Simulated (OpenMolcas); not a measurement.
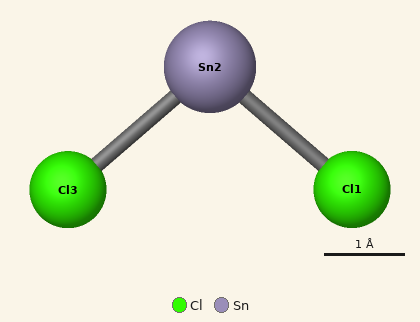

Fig. 1: The input geometry (ball-and-stick view, seen on its broad side; atoms are numbered from 1 in the order of the input). Sticks mark near contacts.

**Excited-state calculation of SnCl₂ (part 1 of 3)**

- system: SnCl₂, SMILES [Cl][Sn][Cl]
- method: CASPT2/ANO-RCC-VDZP, DKH2 (OpenMolcas 26.06)

Some settings of this run were made unusual or wrong on purpose. The geometry comes from this level: PBE0-D4/def2-TZVP.

**The input**
```
* Cl2Sn CASPT2
>>> EXPORT MOLCAS_PRINT=2

&GATEWAY
  BasisSet
  Cl.ANO-RCC-VDZP....
  Cl1 1.154200 1.220700 0.756000 angstrom
  Cl3 -0.368200 -1.804500 -0.392600 angstrom
  End of Basis
  BasisSet
  Sn.ANO-RCC-VDZP....
  Sn2 -0.796900 0.518900 -0.376600 angstrom
  End of Basis
  RICD

&SEWARD
  Relativistic
  R02E00

&RASSCF
  FileOrb
  $CurrDir/step2.RasOrb
  Spin
  1
  Nactel
  4 0 0
  Inactive
  40
  Ras2
  3
  CIRoot
  3 3 1
  OrbListing
  Nothing
  OrbAppear
  Compact

&CASPT2
  Multistate
  all
  Shift
  5
```

Launch command:
```bash
export MOLCAS_MEM=1860
pymolcas step16.inp > step16.log
```

**What the program printed**
```
--- Start Module: gateway ---

                                              &GATEWAY

                       available to each process: 1.9 GB of memory, 1 thread

++    Symmetry information:
      ---------------------

                    Character Table for C1

                             E
                    a        1  x, y, xy, Rz, z, xz, Ry, yz, Rx, I
--

++    Basis set information:
      ----------------------

      Basis set label: CL.ANO-RCC...4S3P1D.

      Electronic valence basis set:
      ------------------
      Associated Effective Charge  17.000000 au
      Associated Actual Charge     17.000000 au
      Nuclear Model: Point charge

      Shell  nPrim  nBasis  Cartesian Spherical Contaminant
         s      17       4        X
         p      12       3        X
         d       5       1                 X

      Basis set label: SN.ANO-RCC...6S5P3D1F.

      Electronic valence basis set:
      ------------------
      Associated Effective Charge  50.000000 au
      Associated Actual Charge     50.000000 au
      Nuclear Model: Point charge

      Shell  nPrim  nBasis  Cartesian Spherical Contaminant
         s      22       6        X
         p      19       5        X
         d      13       3                 X
         f       5       1                 X
--

++    Molecular structure info:
      -------------------------

                    ************************************************
                    **** Cartesian Coordinates / bohr, angstrom ****
                    ************************************************

     Center  Label                x              y              z                     x              y              z
        1      CL1              2.181122       2.306789       1.428633              1.154200       1.220700       0.756000
        2      CL3             -0.695797      -3.410011      -0.741906             -0.368200      -1.804500      -0.392600
        3      SN2             -1.505923       0.980579      -0.711671             -0.796900       0.518900      -0.376600

                    ***************************************
                    *    InterNuclear Distances / bohr    *
                    ***************************************

               1 CL1           2 CL3           3 SN2
    1 CL1      0.000000
    2 CL3      6.757936        0.000000
    3 SN2      4.464754        4.464806        0.000000

                    *******************************************
                    *    InterNuclear Distances / angstrom    *
                    *******************************************

               1 CL1           2 CL3           3 SN2
    1 CL1      0.000000
    2 CL3      3.576146        0.000000
    3 SN2      2.362646        2.362674        0.000000
--

            Nuclear Potential Energy            423.52235153 au

--- Stop Module: gateway /rc=_RC_ALL_IS_WELL_ ---
--- Module gateway spent 12 seconds ---

--- Start Module: seward ---

                                              &SEWARD

                       available to each process: 1.9 GB of memory, 1 thread

               SEWARD will generate:
                  Multipole Moment integrals up to order  2
                  Kinetic Energy integrals
                  Nuclear Attraction integrals (point charge)
                  One-Electron Hamiltonian integrals
                  Velocity integrals
                  Relativistic Douglas-Kroll-Hess integrals:
                    - Parametrization         : EXP
                    - DKH order of Hamiltonian: 2
                    - DKH order of Properties : 0
                         - multipole moment operators
                         - electric potential operators
                         - contact operators
                  Orbital angular momentum around ( -0.6775   0.4161  -0.3230 )
                  Velocity quadrupole around ( -0.6775   0.4161  -0.3230 )
                  Atomic mean-field integrals
                  RI decomposed two-electron repulsion integrals stored Cholesky style
                   - acCD auxiliary basis
                   - CD Threshold:   1.00E-04

                   Integrals are discarded if absolute value <: 1.00E-14
                   Integral cutoff threshold is set to       <: 1.00E-16

            Nuclear Potential Energy            423.52235153 au

      Basis set specifications :
      Symmetry species         a
      Basis functions           79

--- Stop Module: seward /rc=_RC_ALL_IS_WELL_ ---
--- Module seward spent 5 seconds ---

--- Start Module: rasscf ---

                                              &RASSCF

                       available to each process: 1.9 GB of memory, 1 thread

      Header of the ONEINT file:
      --------------------------

      OrdInt status: non-squared

      Cartesian coordinates in angstrom:
      -----------------------------------------------------
      No.  Label        X            Y            Z
      -----------------------------------------------------
       1   CL1        1.15420000   1.22070000   0.75600000
       2   CL3       -0.36820000  -1.80450000  -0.39260000
       3   SN2       -0.79690000   0.51890000  -0.37660000
      -----------------------------------------------------
      Nuclear repulsion energy =  423.52235153

++    Wave function specifications:
      -----------------------------

      Number of closed shell electrons          80
      Number of electrons in active shells       4
      Max number of holes in RAS1 space          0
      Max nr of electrons in RAS3 space          0
      Number of inactive orbitals               40
      Number of active orbitals                  3
      Number of secondary orbitals              36
      Spin quantum number                      0.0
      State symmetry                             1
--

++    Orbital specifications:
      -----------------------

      Symmetry species                           1
                                                 a
      Frozen orbitals                            0
      Inactive orbitals                         40
      Active orbitals                            3
      RAS1 orbitals                              0
      RAS2 orbitals                              3
      RAS3 orbitals                              0
      Secondary orbitals                        36
      Deleted orbitals                           0
      Number of basis functions                 79
--

++    CI expansion specifications:
      ----------------------------

      Number of CSFs                             6
      Number of spin combinations                6
      Number of determinants                     9
      Number of root(s) required                 3
      Root chosen for geometry opt.              3
      CI roots used                              1     2     3
      weights                                0.333 0.333 0.333
      highest root included in the CI            3
      max. size of the explicit Hamiltonian      6
--

++    Optimization specifications:
      ----------------------------

      RASSCF algorithm: LK RI/DF
      Maximum number of macro iterations       200
      Maximum number of SX iterations          100
      Threshold for RASSCF energy            1.000E-08
      Threshold for max MO rotation          1.000E-01
      Threshold for max BLB element          1.000E-04
      Level shift parameter                  5.000E-01
      Make Quasi-Newton update
--

      The MO-coefficients are taken from the file:
      step2.RasOrb
      Title: RASSCF average (pseudo-natural) orbitals

      Total molecular charge    0.00

      ************************************************************************************************************************
      *                                            Wave function control section                                             *
      ************************************************************************************************************************

                                         RASSCF iterations: Energy and convergence statistics
                                         ----------------------------------------------------

          iter iter root      energy       change     param      element    value   shift minimum  type update hh:mm:ss
 Nr of preliminary CI iterations:   1
      Total energies have been shifted. Add                -7000.00 au
        1   1    2    0   -94.27106781    0.00E+00   3.47E-06   40  45 1  6.26E-06   0.43   0.00    SX    NO    0:00:00
        2   1    2    0   -94.27106781   -2.66E-10  -2.46E-06   40  45 1  4.45E-06   0.43   0.00    SX    NO    0:00:00
        3   1    2    0   -94.27106781   -2.36E-11  -1.73E-06   40  45 1  3.12E-06   0.43   0.00    SX    NO    0:00:00
        4   1    2    0   -94.27106781   -3.64E-12   1.22E-06   40  45 1  2.20E-06   0.43   0.00    SX    NO    0:00:00
      Convergence after  4 iterations
        5   1    2    0   -94.27106781    1.82E-12   1.22E-06   40  45 1  1.54E-06   0.43   0.00    SX    NO    0:00:00

      ************************************************************************************************************************
                                                      Wave function printout:
                       occupation of active orbitals, and spin coupling of open shells (u,d: Spin up or down)
      ************************************************************************************************************************

      Note: transformation to natural orbitals
      has been made, which may change the order of the CSFs.

      printout of CI-coefficients larger than  0.05 for root  1
      energy=   -7094.413436
      conf/sym  111     Coeff  Weight
             1  220   0.97291 0.94656
             4  u2d  -0.22960 0.05272

      printout of CI-coefficients larger than  0.05 for root  2
      energy=   -7094.213309
      conf/sym  111     Coeff  Weight
             2  2ud   0.99810 0.99620
             5  ud2   0.06166 0.00380

      printout of CI-coefficients larger than  0.05 for root  3
      energy=   -7094.186458
      conf/sym  111     Coeff  Weight
             1  220  -0.23024 0.05301
             3  202  -0.12653 0.01601
             4  u2d  -0.96378 0.92887

      Natural orbitals and occupation numbers for root  1
      sym 1:   1.997428   1.998747   0.003826

      Natural orbitals and occupation numbers for root  2
      sym 1:   2.000000   1.000053   0.999947

      Natural orbitals and occupation numbers for root  3
      sym 1:   1.272320   1.967979   0.759701

      ************************************************************************************************************************
      *                                                    Final results                                                     *
      ************************************************************************************************************************

++    Final optimization conditions:
      ------------------------------

      Average CI energy                           -7094.27106781
      RASSCF energy for state  3                  -7094.18645819
      Super-CI energy                                -0.00000000
      RASSCF energy change                            0.00000000
      Max change in MO coefficients              -1.115E-06
      Max non-diagonal density matrix element     1.219E-06
      Maximum BLB matrix element                  1.543E-06
      (orbital pair  40,  45 in symmetry   1)
      Norm of electronic gradient            6.599E-02
--

      Final state energy(ies):
      ------------------------

::    RASSCF root number  1 Total energy:  -7094.41343626
::    RASSCF root number  2 Total energy:  -7094.21330898
::    RASSCF root number  3 Total energy:  -7094.18645819
      Von Neumann Entropy (Root   1) =  0.02003

      Mulliken population analysis for root number:  1
      -----------------------------------------------

++    Molecular charges:
      ------------------

      Mulliken charges per centre
      ---------------------------

                CL1     CL3     SN2
      Total   17.5592 17.5592 48.8816

      N-E     -0.5592 -0.5592  1.1184

      Total electronic charge=   84.000000

      Total            charge=   -0.000000
--

      Expectation values of various properties for root number:  1
      -----------------------------------------------------------

++    Molecular properties:
      ---------------------

      Charge (e):
                      =   -0.0000
      Dipole Moment (debye):
      Origin of the operator (angstrom)=   -0.3585    0.2202   -0.1709
                   X= -4.0725E+00               Y=  2.7752E+00               Z= -1.9108E+00           Total=  5.2856E+00
      Quadrupole Moment (debye*angstrom):
      Origin of the operator (angstrom)=   -0.3585    0.2202   -0.1709
                  XX= -5.3908E+01              XY= -2.5962E+00              XZ= -3.3664E+00              YY= -5.9316E+01
                  YZ= -2.5945E+00              ZZ= -5.0312E+01
      In traceless form (debye*angstrom)
                  XX=  9.0555E-01              XY= -3.8943E+00              XZ= -5.0496E+00              YY= -7.2058E+00
                  YZ= -3.8917E+00              ZZ=  6.3003E+00
--

      LoProp population analysis for root number:  1
      -----------------------------------------------

++    LoProp analysis:
      ----------------

++    Static properties:
      ------------------

      LoProp Charges per center

                   CL1      CL3      SN2
      Nuclear     17.0000  17.0000  50.0000
      Electronic -17.4772 -17.4772 -49.0456

      Total       -0.4772  -0.4772   0.9544
--

      Natural Bond Order analysis for root number:  1

++    Natural Bond Order analysis
      ---------------------------
      Based on LoProp computed density
      -------------------------------------------------------------------------------------
      Atom A       Atom B       Bond Order
      -------------------------------------------------------------------------------------
      NBO located      1.006 non-bonded electrons on atom CL1
      NBO located      0.997 non-bonded electrons on atom CL1
      NBO located      1.000 non-bonded electrons on atom CL1
      NBO located      1.000 non-bonded electrons on atom CL1
      NBO located      1.000 non-bonded electrons on atom CL1
      NBO located      1.000 non-bonded electrons on atom CL1
      NBO located      1.000 non-bonded electrons on atom CL1
      NBO located      0.955 non-bonded electrons on atom CL3
      NBO located      1.018 non-bonded electrons on atom CL3
      NBO located      1.000 non-bonded electrons on atom CL3
      NBO located      1.000 non-bonded electrons on atom CL3
      NBO located      1.000 non-bonded electrons on atom CL3
      NBO located      1.000 non-bonded electrons on atom CL3
      NBO located      1.000 non-bonded electrons on atom CL3
      NBO located      0.994 non-bonded electrons on atom SN2
      NBO located      0.996 non-bonded electrons on atom SN2
      NBO located      0.997 non-bonded electrons on atom SN2
      NBO located      0.998 non-bonded electrons on atom SN2
      NBO located      0.998 non-bonded electrons on atom SN2
      NBO located      0.998 non-bonded electrons on atom SN2
      NBO located      0.999 non-bonded electrons on atom SN2
      NBO located      0.999 non-bonded electrons on atom SN2
      NBO located      0.999 non-bonded electrons on atom SN2
      NBO located      1.000 non-bonded electrons on atom SN2
      NBO located      1.000 non-bonded electrons on atom SN2
      NBO located      1.000 non-bonded electrons on atom SN2
      NBO located      1.000 non-bonded electrons on atom SN2
      NBO located      1.000 non-bonded electrons on atom SN2
      NBO located      1.000 non-bonded electrons on atom SN2
      NBO located      1.000 non-bonded electrons on atom SN2
      NBO located      1.000 non-bonded electrons on atom SN2
      NBO located      1.000 non-bonded electrons on atom SN2
      NBO located      1.000 non-bonded electrons on atom SN2
      NBO located      1.000 non-bonded electrons on atom SN2
      NBO located      1.000 non-bonded electrons on atom SN2
      NBO located      1.000 non-bonded electrons on atom SN2
      NBO located      1.000 non-bonded electrons on atom SN2
      The remaining    5.139 electrons are to be considered as diffuse
--

--

      Von Neumann Entropy (Root   2) =  1.00000

      Mulliken population analysis for root number:  2
      -----------------------------------------------

++    Molecular charges:
      ------------------

      Mulliken charges per centre
      ---------------------------

                CL1     CL3     SN2
      Total   17.1587 17.1586 49.6827

      N-E     -0.1587 -0.1586  0.3173

      Total electronic charge=   84.000000

      Total            charge=   -0.000000
--

      Expectation values of various properties for root number:  2
      -----------------------------------------------------------

++    Molecular properties:
      ---------------------
```

Time and hardware: the OpenMolcas run behind this (3 atoms in its input) took 25 s of wall time on one thread of Intel Xeon Platinum 8259CL (Skylake/Cascade Lake). The host was shared with other jobs, which can slow a run.
